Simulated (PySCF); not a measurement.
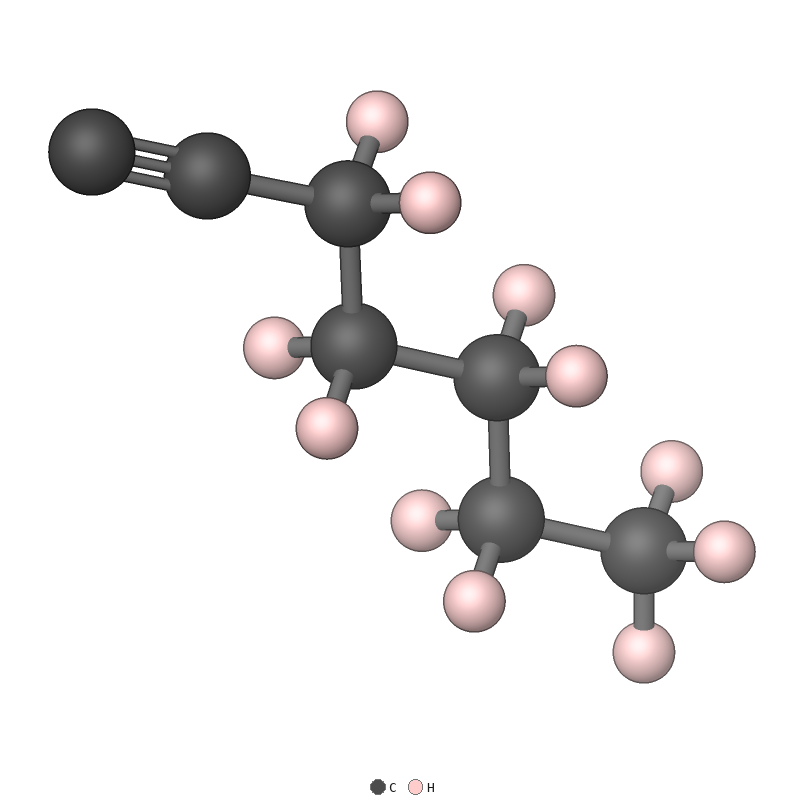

The species has charge −1 and is a spin singlet. The geometry was computed by an optimisation with GFN2-xTB. No frequency run is at hand to confirm it as a minimum. Properties computed with PBE0/def2-SVPD, gas phase (PySCF 2.14.0).

Computed properties:

The species is C7H11(-) (`[C-]#CCCCCC`).
- HOMO energy (Kohn–Sham orbital): −0.73 eV
- mean static polarisability: 99.5 bohr³

Timing: the TDDFT PBE0/def2-SVPD run behind this (18 atoms in its input) took 43 s of wall time on one thread of Arm Neoverse V1, with a peak memory of 0.92 GiB. The host was shared with other jobs, which can slow a run.
